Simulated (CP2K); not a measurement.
# NEXAFS of acrylamide from linear-response TDDFT, part 2 of 2

Wanted: line positions and strengths at the C K edge of acrylamide.

CP2K 2026.2; core excitations of acrylamide by linear-response TDDFT with core-valence separation.

So far. Step 2 (Relaxing the start structure): The optimisation converged. Bond lengths (Å): C1–C2 1.337, C2–C3 1.496, C3–N4 1.376, C3–O5 1.236, C–H 1.089 to 1.093, N–H 1.012 to 1.014.

### Step 4. GW2X correction, C K edge

Level of this step: core excitations by linear-response TDDFT with core-valence separation, all-electron GAPW, PBEh(45%), GW2X correction of the core level (CP2K).

Changed: GW2X switched on. The orbitals of the earlier run with this functional and basis are copied in, so most of the SCF is skipped.

File run.inp:

```
&GLOBAL
  PROJECT mol
  RUN_TYPE ENERGY
  PRINT_LEVEL LOW
  PREFERRED_DIAG_LIBRARY SCALAPACK
&END GLOBAL
&FORCE_EVAL
  &DFT
    BASIS_SET_FILE_NAME EMSL_BASIS_SETS
    POTENTIAL_FILE_NAME POTENTIAL
    AUTO_BASIS RI_XAS MEDIUM
    CHARGE 0
    &MGRID
      CUTOFF 300
      REL_CUTOFF 50
      NGRIDS 5
    &END MGRID
    &QS
      METHOD GAPW
    &END QS
    &POISSON
      PERIODIC NONE
      PSOLVER WAVELET
    &END POISSON
    &SCF
      SCF_GUESS RESTART
      EPS_SCF 1.0E-07
      MAX_SCF 60
    &END SCF
    &XC
      &XC_FUNCTIONAL
        &HYB_GGA_XC_PBEH
          _BETA 0.45
        &END HYB_GGA_XC_PBEH
      &END XC_FUNCTIONAL
      &HF
        FRACTION 0.45
        &MEMORY
          MAX_MEMORY 3600
        &END MEMORY
      &END HF
    &END XC
    &XAS_TDP
      &DONOR_STATES
        DEFINE_EXCITED BY_INDEX
        ATOM_LIST 1 2 3
        STATE_TYPES 1s 1s 1s
        N_SEARCH 5
        LOCALIZE
      &END DONOR_STATES
      TAMM_DANCOFF T
      N_EXCITED 30
      GRID C 150 200
      &KERNEL
        RI_REGION 3
        &XC_FUNCTIONAL
          &HYB_GGA_XC_PBEH
            _BETA 0.45
          &END HYB_GGA_XC_PBEH
        &END XC_FUNCTIONAL
        &EXACT_EXCHANGE
          FRACTION 0.45
        &END EXACT_EXCHANGE
      &END KERNEL
      &GW2X
      &END GW2X
    &END XAS_TDP
    &LOCALIZE
    &END LOCALIZE
  &END DFT
  &SUBSYS
    &CELL
      ABC 14 14 14
      PERIODIC NONE
    &END CELL
    &TOPOLOGY
      &CENTER_COORDINATES
      &END CENTER_COORDINATES
    &END TOPOLOGY
    &COORD
      C    -1.774975   -0.219609    0.375075
      C    -0.567916   -0.407812   -0.167141
      C     0.588799    0.462787    0.208917
      N     1.769234    0.138795   -0.419055
      O     0.509843    1.394337    1.017454
      H    -1.920454    0.579671    1.102974
      H    -2.625964   -0.845085    0.108602
      H    -0.400572   -1.202734   -0.898703
      H     1.832524   -0.601481   -1.106126
      H     2.589481    0.701132   -0.221996
    &END COORD
    &KIND C
      BASIS_SET aug-cc-pVDZ
      POTENTIAL ALL
    &END KIND
    &KIND N
      BASIS_SET aug-cc-pVDZ
      POTENTIAL ALL
    &END KIND
    &KIND O
      BASIS_SET aug-cc-pVDZ
      POTENTIAL ALL
    &END KIND
    &KIND H
      BASIS_SET aug-cc-pVDZ
      POTENTIAL ALL
    &END KIND
  &END SUBSYS
&END FORCE_EVAL
```

Run with:

```
> OMP_NUM_THREADS=2 cp2k.psmp -i run.inp -o run.out
```

Numbers of over 12 decimals in the logs are rounded to 6 here.

Log:

```text
 [... SCF ...]
 Total energy:                                              -247.061809
 [...]
  # Start of calculations for donor state of type 1s for atom   2 of kind C
    The following localized MO(s) have been associated with the donor state(s)
    based on the overlap with the components of a minimal STO basis:
                                             Spin   MO index     overlap(sum)
                                                1          4          0.98728
    The next best overlap for spin 1 is 0.00000 for MO with index    1
    Mulliken population analysis retricted to the associated MO(s) yields:
                                                  Spin  MO index     charge
                                                     1         4      0.987
    - GW2X correction for donor MO with spin  1 and MO index    4:
                             iteration                convergence (eV)
                                     1                       11.265759
                                     2                        1.802525
                                     3                        0.019405
                                     4                        0.000002
      Final GW2X shift for this donor MO (eV):   6.018154
    Calculations done:
    First singlet XAS excitation energy (eV):                286.880157
    Ionization potentials for XPS (GW2X):                    292.498868
  # Start of calculations for donor state of type 1s for atom   3 of kind C
    The following localized MO(s) have been associated with the donor state(s)
    based on the overlap with the components of a minimal STO basis:
                                             Spin   MO index     overlap(sum)
                                                1          3          0.99360
    The next best overlap for spin 1 is 0.00000 for MO with index    1
    Mulliken population analysis retricted to the associated MO(s) yields:
                                                  Spin  MO index     charge
                                                     1         3      0.994
    - GW2X correction for donor MO with spin  1 and MO index    3:
                             iteration                convergence (eV)
[...]
Final GW2X shift for this donor MO (eV):   6.591322
    Calculations done:
    First singlet XAS excitation energy (eV):                289.649656
    Ionization potentials for XPS (GW2X):                    295.648024
  # Computing the RI 3-center Exchange integrals for batch    2(/   2) of 1 atoms of kind: C
  # Start of calculations for donor state of type 1s for atom   1 of kind C
    The following localized MO(s) have been associated with the donor state(s)
    based on the overlap with the components of a minimal STO basis:
                                             Spin   MO index     overlap(sum)
                                                1          5          0.98903
    The next best overlap for spin 1 is 0.00000 for MO with index    1
    Mulliken population analysis retricted to the associated MO(s) yields:
                                                  Spin  MO index     charge
                                                     1         5      0.989
    - GW2X correction for donor MO with spin  1 and MO index    5:
                             iteration                convergence (eV)
[...]
3                        0.025265
                                     4                        0.000004
      Final GW2X shift for this donor MO (eV):   6.186817
    Calculations done:
    First singlet XAS excitation energy (eV):                286.493228
    Ionization potentials for XPS (GW2X):                    292.651826
  !===========================================================================!
  !     End of TDDFPT driven X-rays absorption spectroscopy calculations      !
  !===========================================================================!
 ENERGY| Total FORCE_EVAL ( QS ) energy [hartree]           -245.844954
```

Run time: 47 s. Hardware: 2 threads of Arm Neoverse N1, shared host; peak memory 1.9 GiB; 81 s of CPU time.

The closing ENERGY line (-245.845 Ha) differs from the SCF total energy (-247.062 Ha); it is printed after the GW2X step and isn't used here.

Against PBEh(45%) in aug-cc-pVDZ, the leading lines move by +6.18 eV (C1, to 286.49), +6.02 eV (C2, to 286.88) and +6.59 eV (C3, to 289.65).

| atom | GW2X shift (eV) | core ionisation energy (eV) | leading line (eV) | term value (eV) |
| --- | --- | --- | --- | --- |
| C1 | 6.19 | 292.65 | 286.49 | 6.16 |
| C2 | 6.02 | 292.50 | 286.88 | 5.62 |
| C3 | 6.59 | 295.65 | 289.65 | 6.00 |

### Step 5. Another functional, C K edge

Changed: functional from PBEh(45%) to PBE.

File run.inp:

```
&GLOBAL
  PROJECT mol
  RUN_TYPE ENERGY
  PRINT_LEVEL LOW
  PREFERRED_DIAG_LIBRARY SCALAPACK
&END GLOBAL
&FORCE_EVAL
  &DFT
    BASIS_SET_FILE_NAME EMSL_BASIS_SETS
    POTENTIAL_FILE_NAME POTENTIAL
    AUTO_BASIS RI_XAS MEDIUM
    CHARGE 0
    &MGRID
      CUTOFF 300
      REL_CUTOFF 50
      NGRIDS 5
    &END MGRID
    &QS
      METHOD GAPW
    &END QS
    &POISSON
      PERIODIC NONE
      PSOLVER WAVELET
    &END POISSON
    &SCF
      SCF_GUESS ATOMIC
      EPS_SCF 1.0E-07
      MAX_SCF 60
    &END SCF
    &XC
      &XC_FUNCTIONAL
        &PBE
        &END PBE
      &END XC_FUNCTIONAL
    &END XC
    &XAS_TDP
      &DONOR_STATES
        DEFINE_EXCITED BY_INDEX
        ATOM_LIST 1 2 3
        STATE_TYPES 1s 1s 1s
        N_SEARCH 5
        LOCALIZE
      &END DONOR_STATES
      TAMM_DANCOFF T
      N_EXCITED 30
      GRID C 150 200
      &KERNEL
        RI_REGION 3
        &XC_FUNCTIONAL
          &PBE
          &END PBE
        &END XC_FUNCTIONAL
      &END KERNEL
    &END XAS_TDP
    &LOCALIZE
    &END LOCALIZE
  &END DFT
  &SUBSYS
    &CELL
      ABC 14 14 14
      PERIODIC NONE
    &END CELL
    &TOPOLOGY
      &CENTER_COORDINATES
      &END CENTER_COORDINATES
    &END TOPOLOGY
    &COORD
      C    -1.774975   -0.219609    0.375075
      C    -0.567916   -0.407812   -0.167141
      C     0.588799    0.462787    0.208917
      N     1.769234    0.138795   -0.419055
      O     0.509843    1.394337    1.017454
      H    -1.920454    0.579671    1.102974
      H    -2.625964   -0.845085    0.108602
      H    -0.400572   -1.202734   -0.898703
      H     1.832524   -0.601481   -1.106126
      H     2.589481    0.701132   -0.221996
    &END COORD
    &KIND C
      BASIS_SET aug-cc-pVDZ
      POTENTIAL ALL
    &END KIND
    &KIND N
      BASIS_SET aug-cc-pVDZ
      POTENTIAL ALL
    &END KIND
    &KIND O
      BASIS_SET aug-cc-pVDZ
      POTENTIAL ALL
    &END KIND
    &KIND H
      BASIS_SET aug-cc-pVDZ
      POTENTIAL ALL
    &END KIND
  &END SUBSYS
&END FORCE_EVAL
```

Log:

```text
 [... SCF ...]
 Total energy:                                              -247.040163
 [...]
  # Start of calculations for donor state of type 1s for atom   2 of kind C
    The following localized MO(s) have been associated with the donor state(s)
    based on the overlap with the components of a minimal STO basis:
                                             Spin   MO index     overlap(sum)
                                                1          4          0.98136
[...]
Mulliken population analysis retricted to the associated MO(s) yields:
                                                  Spin  MO index     charge
                                                     1         5      0.984
    Calculations done:
    First singlet XAS excitation energy (eV):                267.674403
  !===========================================================================!
  !     End of TDDFPT driven X-rays absorption spectroscopy calculations      !
  !===========================================================================!
 ENERGY| Total FORCE_EVAL ( QS ) energy [hartree]           -247.040163
```

It took 1.9 min on 2 threads; peak memory 1.4 GiB.

Against PBEh(45%) in aug-cc-pVDZ, the leading lines move by -12.64 eV (C1, to 267.67), -13.14 eV (C2, to 267.72) and -13.16 eV (C3, to 269.90); the strength of C1's goes from 0.0539 to 0.0257. The next line of C1 over the strength cut lies 2.76 eV higher, against 4.16.

### Step 6. Another basis, C K edge

Changed: basis from aug-cc-pVDZ to pc-2.

File run.inp:

```
&GLOBAL
  PROJECT mol
  RUN_TYPE ENERGY
  PRINT_LEVEL LOW
  PREFERRED_DIAG_LIBRARY SCALAPACK
&END GLOBAL
&FORCE_EVAL
  &DFT
    BASIS_SET_FILE_NAME EMSL_BASIS_SETS
    POTENTIAL_FILE_NAME POTENTIAL
    AUTO_BASIS RI_XAS MEDIUM
    CHARGE 0
    &MGRID
      CUTOFF 300
      REL_CUTOFF 50
      NGRIDS 5
    &END MGRID
    &QS
      METHOD GAPW
    &END QS
    &POISSON
      PERIODIC NONE
      PSOLVER WAVELET
    &END POISSON
    &SCF
      SCF_GUESS ATOMIC
      EPS_SCF 1.0E-07
      MAX_SCF 60
    &END SCF
    &XC
      &XC_FUNCTIONAL
        &HYB_GGA_XC_PBEH
          _BETA 0.45
        &END HYB_GGA_XC_PBEH
      &END XC_FUNCTIONAL
      &HF
        FRACTION 0.45
        &MEMORY
          MAX_MEMORY 3600
        &END MEMORY
      &END HF
    &END XC
    &XAS_TDP
      &DONOR_STATES
        DEFINE_EXCITED BY_INDEX
        ATOM_LIST 1 2 3
        STATE_TYPES 1s 1s 1s
        N_SEARCH 5
        LOCALIZE
      &END DONOR_STATES
      TAMM_DANCOFF T
      N_EXCITED 30
      GRID C 150 200
      &KERNEL
        RI_REGION 3
        &XC_FUNCTIONAL
          &HYB_GGA_XC_PBEH
            _BETA 0.45
          &END HYB_GGA_XC_PBEH
        &END XC_FUNCTIONAL
        &EXACT_EXCHANGE
          FRACTION 0.45
        &END EXACT_EXCHANGE
      &END KERNEL
    &END XAS_TDP
    &LOCALIZE
    &END LOCALIZE
  &END DFT
  &SUBSYS
    &CELL
      ABC 14 14 14
      PERIODIC NONE
    &END CELL
    &TOPOLOGY
      &CENTER_COORDINATES
      &END CENTER_COORDINATES
    &END TOPOLOGY
    &COORD
      C    -1.774975   -0.219609    0.375075
      C    -0.567916   -0.407812   -0.167141
      C     0.588799    0.462787    0.208917
      N     1.769234    0.138795   -0.419055
      O     0.509843    1.394337    1.017454
      H    -1.920454    0.579671    1.102974
      H    -2.625964   -0.845085    0.108602
      H    -0.400572   -1.202734   -0.898703
      H     1.832524   -0.601481   -1.106126
      H     2.589481    0.701132   -0.221996
    &END COORD
    &KIND C
      BASIS_SET pc-2
      POTENTIAL ALL
    &END KIND
    &KIND N
      BASIS_SET pc-2
      POTENTIAL ALL
    &END KIND
    &KIND O
      BASIS_SET pc-2
      POTENTIAL ALL
    &END KIND
    &KIND H
      BASIS_SET pc-2
      POTENTIAL ALL
    &END KIND
  &END SUBSYS
&END FORCE_EVAL
```

Log:

```text
 [... SCF ...]
 Total energy:                                              -247.122973
 [...]
  # Start of calculations for donor state of type 1s for atom   2 of kind C
    The following localized MO(s) have been associated with the donor state(s)
    based on the overlap with the components of a minimal STO basis:
                                             Spin   MO index     overlap(sum)
                                                1          4          0.99873
[...]
Mulliken population analysis retricted to the associated MO(s) yields:
                                                  Spin  MO index     charge
                                                     1         5      0.999
    Calculations done:
    First singlet XAS excitation energy (eV):                279.987137
  !===========================================================================!
  !     End of TDDFPT driven X-rays absorption spectroscopy calculations      !
  !===========================================================================!
 ENERGY| Total FORCE_EVAL ( QS ) energy [hartree]           -247.122973
```

It took 2.6 min on 2 threads; peak memory 2.5 GiB; 4.5 min of CPU time.

Against PBEh(45%) in aug-cc-pVDZ, the leading lines move by -0.32 eV (C1, to 279.99), -0.32 eV (C2, to 280.54) and -0.26 eV (C3, to 282.80); the strength of C1's goes from 0.0539 to 0.0568. The next line of C1 over the strength cut lies 4.53 eV higher, against 4.16.

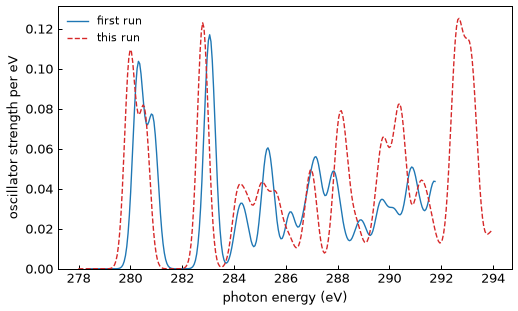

This run beside the first.

### Step 7. The C K edge level by level

| level | exact exchange (%) | C1 (eV) | C2 (eV) | C3 (eV) |
| --- | --- | --- | --- | --- |
| PBE | 0 | 267.67 | 267.72 | 269.90 |
| PBEh(45%) | 45 | 280.31 | 280.86 | 283.06 |
| PBEh(45%) + GW2X | 45 | 286.49 | 286.88 | 289.65 |

Leading lines.

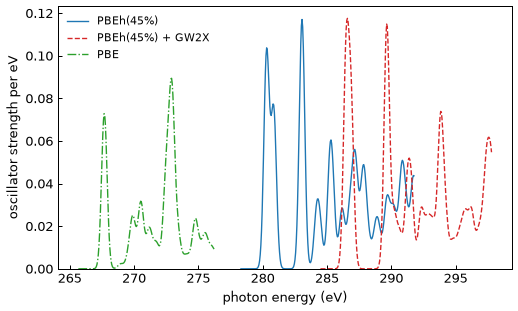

The spectrum at each level.

### Step 8. Outcome

```
C 1s ionisation energy, PBEh(45%) + GW2X  : C1 292.65, C2 292.50 and C3 295.65 eV
C K edge, leading lines, PBEh(45%) + GW2X : C1 286.49 eV, C2 286.88 eV and C3 289.65 eV
```

At the C K edge the leading line of C1 moves from 267.7 eV (PBE) to 280.3 eV (PBEh(45%)); with GW2X it lies at 286.5 eV (PBEh(45%)). At PBEh(45%) + GW2X the leading lines run from C1 (bonded to C and 2 H) to C3 (bonded to C, N and O) over 3.16 eV. Lines are vertical, at one geometry, with no vibrational structure. GW2X ionisation energies and lines can be off by 1 to 2 eV either way, and a good line position may hide errors that cancel. These values hold no scalar relativity, about 0.1 eV for C 1s. Rydberg lines, and the discretised continuum above threshold, depend on the basis and the box.

[Banner, clock and machine lines of the logs are left out without a mark of their own.]

[Logs are printed without paths, hosts, clocks, repeated set-up lines and the standing remarks that a program may print on its own settings, such as how far it seeks lower states.]

[Hosts, paths, dates, database ids (printed as entryN), source tags and the programs' standing remarks are cut or masked in the printed files.]
